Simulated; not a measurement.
# Geometry relaxation, with input and output: GaH4ClO2 (part 1 of 2)

GaH4ClO2, computed with RKS r2SCAN/def2-SVP.

The input holds or restrains some coordinates. It belongs to a series of runs on one base structure; here: pulled along the bonds that form and break, towards end A. Figures and captions count atoms from 1; the log counts them from 0 in places.

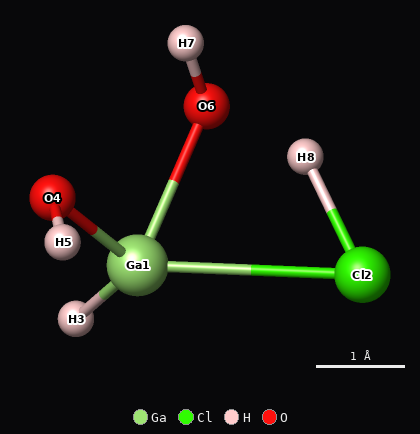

Fig. 1: The input geometry (ball-and-stick view, seen at a tilt; atoms are numbered from 1 in the order of the input). Sticks mark near contacts. Bond lengths as drawn: Cl–Ga 2.59 Å, Cl–H 1.61 Å, Ga–H 1.57 Å, Ga–O 1.79 to 2.09 Å and H–O 1.01 Å.

### Input file
```yaml
crystal:
  periodic: [false, false, false]
  atoms:
    - { symbol: Ga, position_ang: [0.0, 0.0, 0.0] }
    - { symbol: Cl, position_ang: [0.0, 0.0, 2.59] }
    - { symbol: H, position_ang: [1.3596, 0.0, -0.785] }
    - { symbol: O, position_ang: [-1.5501, 0.0, -0.895] }
    - { symbol: H, position_ang: [-2.0598, -0.8467, -0.6865] }
    - { symbol: O, position_ang: [-0.2614, 1.9661, 0.659] }
    - { symbol: H, position_ang: [-1.2001, 2.2714, 0.4451] }
    - { symbol: H, position_ang: [-0.1867, 1.4044, 1.8346] }
basis:
  gaussian: { orbitals: def2-SVP }
hamiltonian:
  xc: r2scan
relax:
  f_tol: 0.15
  max_steps: 25
  restrain:
    - { distance: [0, 5], at: 2.99, k: 30.0 }
    - { distance: [7, 1], at: 2.57, k: 30.0 }
    - { distance: [0, 1], at: 2.24, k: 30.0 }
    - { distance: [7, 5], at: 1.01, k: 30.0 }
output:
  orbitals: {}
```

Launched with:
```bash
dft run input.yaml --threads 4 --pin off --max-ram 5120MiB --backend cpu --events-out ev --progress --plain --runs-dir out
```

### The program's output
```
The last accepted step is kept in [file] (removed where the run ends without a failure and the disk answers)
Engine: dft, x86_64-unknown-linux-gnu
Functional definition: r2SCAN
  parameter k0 = 0.174
  parameter k1 = 0.065
  parameter a1 = 4.9479
  exchange = r2scan_x(k0 = k0, k1 = k1, a1 = a1)
  correlation = r2scan_c
1068 factors; their error is unknown
mean field evaluation 1: about -69034.7797 eV, gradient 7.5e1 eV
mean field evaluation 2: about -68941.6222 eV, gradient 2.0e2 eV
mean field evaluation 4: about -69044.0410 eV, gradient 1.6e1 eV
mean field evaluation 8: about -69044.5505 eV, gradient 9.3e-2 eV
mean field evaluation 16: about -69044.5006 eV, gradient 5.8e-5 eV
mean field -69044.50060107 eV, -2537.3385970460 hartree, gradient 5.8e-5 eV, S^2 0.000000; 0 other end points of the search recorded, 0 dependent functions left out
the calculation of the forces begins
reference -69044.50061228 eV, -2537.3385974581 hartree; 34, 34 occupied and 64, 64 virtual orbitals, 1068 factors
relax step   1: F+E_penalty+E_count = -69044.50060107 eV  Δ(F+E_penalty+E_count) = +0.000e0 eV  max|allowed force component| = 2.442e0 eV/Å  E_restraint = 29.24496163 eV  max|allowed force component, restraints' pulls added| = 3.015e1 eV/Å  Δτ_max = 0.0000 Å  (28 SCF iters, accepted)
  distance Ga 0 - O 5 = 2.0900 Å
  distance H 7 - Cl 1 = 1.6056 Å
  distance Ga 0 - Cl 1 = 2.5900 Å
  distance H 7 - O 5 = 1.3050 Å
these checks for a lower state are left out or cut short: starts, cluster_reference, orbital_swaps, neighbouring_geometries, increment
1068 factors; their error is unknown
mean field -69044.75899934 eV, -2537.3480930072 hartree, gradient 1.2e-5 eV, S^2 0.000000; 0 other end points of the search recorded, 0 dependent functions left out
the calculation of the forces begins
reference -69044.75901052 eV, -2537.3480934181 hartree; 34, 34 occupied and 64, 64 virtual orbitals, 1068 factors
relax step   2: F+E_penalty+E_count = -69044.75899934 eV  Δ(F+E_penalty+E_count) = -2.584e-1 eV  max|allowed force component| = 2.830e0 eV/Å  E_restraint = 13.47246868 eV  max|allowed force component, restraints' pulls added| = 2.071e1 eV/Å  Δτ_max = 0.1966 Å  (36 SCF iters, accepted)
  distance Ga 0 - O 5 = 2.3645 Å
  distance H 7 - Cl 1 = 1.9294 Å
  distance Ga 0 - Cl 1 = 2.5243 Å
  distance H 7 - O 5 = 1.1353 Å
these checks for a lower state are left out or cut short: starts, cluster_reference, orbital_swaps, neighbouring_geometries, increment
1068 factors; their error is unknown
mean field evaluation 32: about -69044.9843 eV, gradient 2.3e-5 eV
mean field -69044.98426662 eV, -2537.3563714270 hartree, gradient 2.3e-5 eV, S^2 0.000000; 0 other end points of the search recorded, 0 dependent functions left out
the calculation of the forces begins
reference -69044.98427771 eV, -2537.3563718344 hartree; 34, 34 occupied and 64, 64 virtual orbitals, 1068 factors
relax step   3: F+E_penalty+E_count = -69044.98426662 eV  Δ(F+E_penalty+E_count) = -2.253e-1 eV  max|allowed force component| = 2.126e0 eV/Å  E_restraint = 4.27162243 eV  max|allowed force component, restraints' pulls added| = 1.034e1 eV/Å  Δτ_max = 0.1948 Å  (36 SCF iters, accepted)
  distance Ga 0 - O 5 = 2.6163 Å
  distance H 7 - Cl 1 = 2.2381 Å
  distance Ga 0 - Cl 1 = 2.4254 Å
  distance H 7 - O 5 = 0.9866 Å
these checks for a lower state are left out or cut short: starts, cluster_reference, orbital_swaps, neighbouring_geometries, increment
1068 factors; their error is unknown
mean field -69045.08600911 eV, -2537.3601103946 hartree, gradient 2.5e-5 eV, S^2 0.000000; 0 other end points of the search recorded, 0 dependent functions left out
the calculation of the forces begins
reference -69045.08602019 eV, -2537.3601108019 hartree; 34, 34 occupied and 64, 64 virtual orbitals, 1068 factors
relax step   4: F+E_penalty+E_count = -69045.08600911 eV  Δ(F+E_penalty+E_count) = -1.017e-1 eV  max|allowed force component| = 1.908e0 eV/Å  E_restraint = 0.34227366 eV  max|allowed force component, restraints' pulls added| = 4.255e0 eV/Å  Δτ_max = 0.1947 Å  (35 SCF iters, accepted)
  distance Ga 0 - O 5 = 2.8717 Å
  distance H 7 - Cl 1 = 2.5044 Å
  distance Ga 0 - Cl 1 = 2.2750 Å
  distance H 7 - O 5 = 0.9525 Å
these checks for a lower state are left out or cut short: starts, cluster_reference, orbital_swaps, neighbouring_geometries, increment
1068 factors; their error is unknown
mean field -69045.35674228 eV, -2537.3700596549 hartree, gradient 7.3e-6 eV, S^2 0.000000; 0 other end points of the search recorded, 0 dependent functions left out
the calculation of the forces begins
reference -69045.35675344 eV, -2537.3700600652 hartree; 34, 34 occupied and 64, 64 virtual orbitals, 1068 factors
relax step   5: F+E_penalty+E_count = -69045.35674228 eV  Δ(F+E_penalty+E_count) = -2.707e-1 eV  max|allowed force component| = 9.483e-1 eV/Å  E_restraint = 0.03964268 eV  max|allowed force component, restraints' pulls added| = 1.288e0 eV/Å  Δτ_max = 0.1944 Å  (36 SCF iters, accepted)
  distance Ga 0 - O 5 = 2.9813 Å
  distance H 7 - Cl 1 = 2.6010 Å
  distance Ga 0 - Cl 1 = 2.2191 Å
  distance H 7 - O 5 = 0.9758 Å
these checks for a lower state are left out or cut short: starts, cluster_reference, orbital_swaps, neighbouring_geometries, increment
1068 factors; their error is unknown
mean field -69045.36197813 eV, -2537.3702520689 hartree, gradient 7.7e-6 eV, S^2 0.000000; 0 other end points of the search recorded, 0 dependent functions left out
the calculation of the forces begins
reference -69045.36198933 eV, -2537.3702524806 hartree; 34, 34 occupied and 64, 64 virtual orbitals, 1068 factors
relax step   6: F+E_penalty+E_count = -69045.36197813 eV  Δ(F+E_penalty+E_count) = -5.236e-3 eV  max|allowed force component| = 1.630e0 eV/Å  E_restraint = 0.00980041 eV  max|allowed force component, restraints' pulls added| = 1.630e0 eV/Å  Δτ_max = 0.1959 Å  (35 SCF iters, accepted)
  distance Ga 0 - O 5 = 2.9768 Å
  distance H 7 - Cl 1 = 2.5728 Å
  distance Ga 0 - Cl 1 = 2.2213 Å
  distance H 7 - O 5 = 0.9990 Å
these checks for a lower state are left out or cut short: starts, cluster_reference, orbital_swaps, neighbouring_geometries, increment
1068 factors; their error is unknown
mean field evaluation 64: about -69045.4205 eV, gradient 7.9e-6 eV
mean field -69045.42045429 eV, -2537.3724010283 hartree, gradient 7.9e-6 eV, S^2 0.000000; 0 other end points of the search recorded, 0 dependent functions left out
the calculation of the forces begins
reference -69045.42046541 eV, -2537.3724014370 hartree; 34, 34 occupied and 64, 64 virtual orbitals, 1068 factors
relax step   7: F+E_penalty+E_count = -69045.42045429 eV  Δ(F+E_penalty+E_count) = -5.848e-2 eV  max|allowed force component| = 1.218e0 eV/Å  E_restraint = 0.01380799 eV  max|allowed force component, restraints' pulls added| = 9.855e-1 eV/Å  Δτ_max = 0.1997 Å  (35 SCF iters, accepted)
  distance Ga 0 - O 5 = 2.9699 Å
  distance H 7 - Cl 1 = 2.5728 Å
  distance Ga 0 - Cl 1 = 2.2355 Å
  distance H 7 - O 5 = 0.9879 Å
these checks for a lower state are left out or cut short: starts, cluster_reference, orbital_swaps, neighbouring_geometries, increment
1068 factors; their error is unknown
mean field -69045.46921374 eV, -2537.3741929051 hartree, gradient 1.2e-5 eV, S^2 0.000000; 0 other end points of the search recorded, 0 dependent functions left out
the calculation of the forces begins
reference -69045.46922485 eV, -2537.3741933132 hartree; 34, 34 occupied and 64, 64 virtual orbitals, 1068 factors
relax step   8: F+E_penalty+E_count = -69045.46921374 eV  Δ(F+E_penalty+E_count) = -4.876e-2 eV  max|allowed force component| = 9.833e-1 eV/Å  E_restraint = 0.01870023 eV  max|allowed force component, restraints' pulls added| = 1.559e-1 eV/Å  Δτ_max = 0.1331 Å  (30 SCF iters, accepted)
  distance Ga 0 - O 5 = 2.9699 Å
  distance H 7 - Cl 1 = 2.5713 Å
  distance Ga 0 - Cl 1 = 2.2230 Å
  distance H 7 - O 5 = 0.9866 Å
these checks for a lower state are left out or cut short: starts, cluster_reference, orbital_swaps, neighbouring_geometries, increment
1068 factors; their error is unknown
mean field -69045.48054493 eV, -2537.3746093186 hartree, gradient 1.5e-5 eV, S^2 0.000000; 0 other end points of the search recorded, 0 dependent functions left out
the calculation of the forces begins
reference -69045.48055612 eV, -2537.3746097297 hartree; 34, 34 occupied and 64, 64 virtual orbitals, 1068 factors
relax step   9: F+E_penalty+E_count = -69045.48054493 eV  Δ(F+E_penalty+E_count) = -1.133e-2 eV  max|allowed force component| = 9.166e-1 eV/Å  E_restraint = 0.01788166 eV  max|allowed force component, restraints' pulls added| = 1.268e-1 eV/Å  Δτ_max = 0.0836 Å  (30 SCF iters, accepted)
  distance Ga 0 - O 5 = 2.9709 Å
  distance H 7 - Cl 1 = 2.5721 Å
  distance Ga 0 - Cl 1 = 2.2224 Å
  distance H 7 - O 5 = 0.9873 Å
1068 factors; their error is unknown
mean field evaluation 96: about -69045.4805 eV, gradient 2.7e-5 eV
```

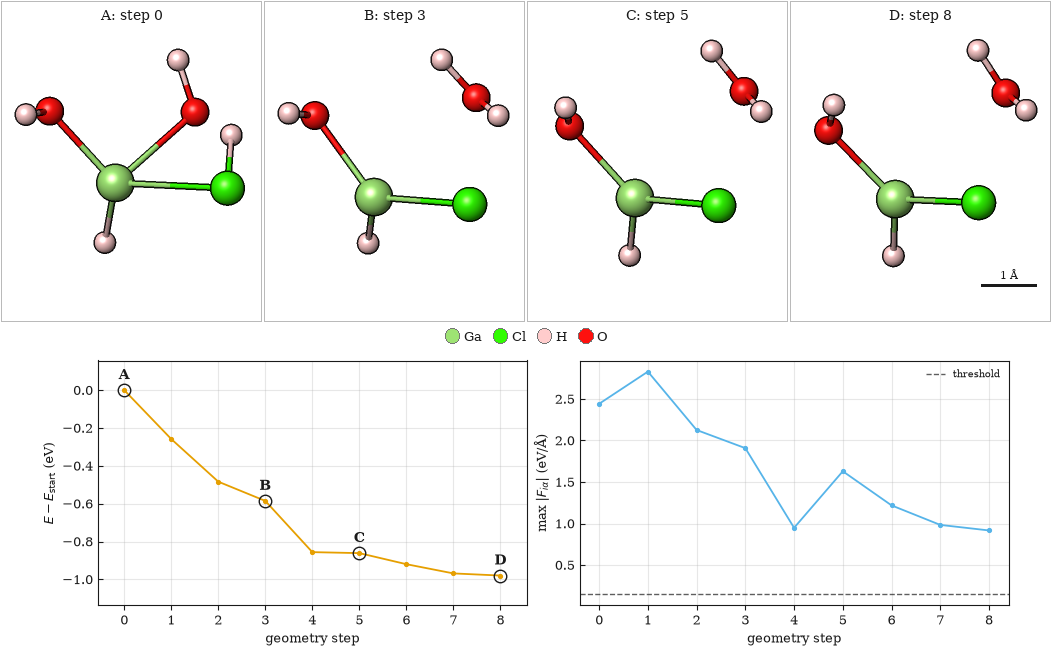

Fig. 2: Frames of the restrained relaxation (ball-and-stick view, seen on its broad side) above the curves, on which the letters mark them (the first geometry is step 0 here and step 1 in the log).

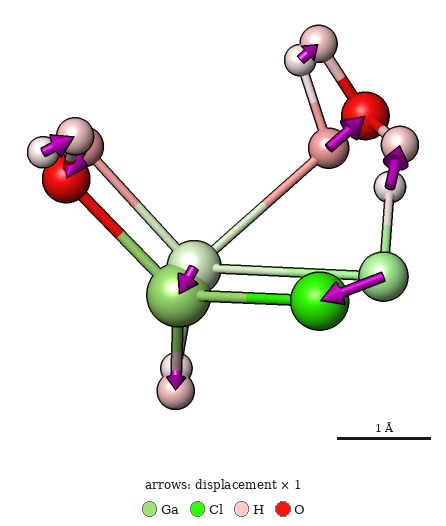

Fig. 3: Start (faint) and end (solid) with the displacements as pink arrows, at true length (ball-and-stick view, seen on its broad side). The two geometries are laid on each other by the best rigid fit. The energy falls by 0.980 eV in 8 geometry steps. Largest force component: 2.4 eV/Å at the start, 0.92 eV/Å at the end. Cl2 moves most after the best rigid fit: 0.75 Å. Largest moves by element: Cl 0.75 Å, H 0.58 Å, O 0.55 Å, Ga 0.35 Å. Among the contacts that change: Cl2–H8 1.606 → 2.572 Å, Ga1–O6 2.090 → 2.971 Å, Ga1–Cl2 2.590 → 2.222 Å, O6–H8 1.305 → 0.987 Å. New bonds form: O6–H8 (1.31 → 0.99 Å). Bonds break: Ga1–O6 (2.09 → 2.97 Å). Among the angles that change: Cl2–Ga1–O4 120.0° → 112.5°, H3–Ga1–O4 120.0° → 125.6°, Ga1–O4–H5 109.5° → 114.0°. (Atoms are counted from 1 in the order of the input.)

Timing: a run of the r2SCAN/def2-SVP relaxation behind this (8 atoms in its input) took 11 s of wall time on 4 threads of Intel Xeon Platinum 8488C (Sapphire Rapids), with a peak memory of 0.18 GiB. The host was shared, and the program was a development build.
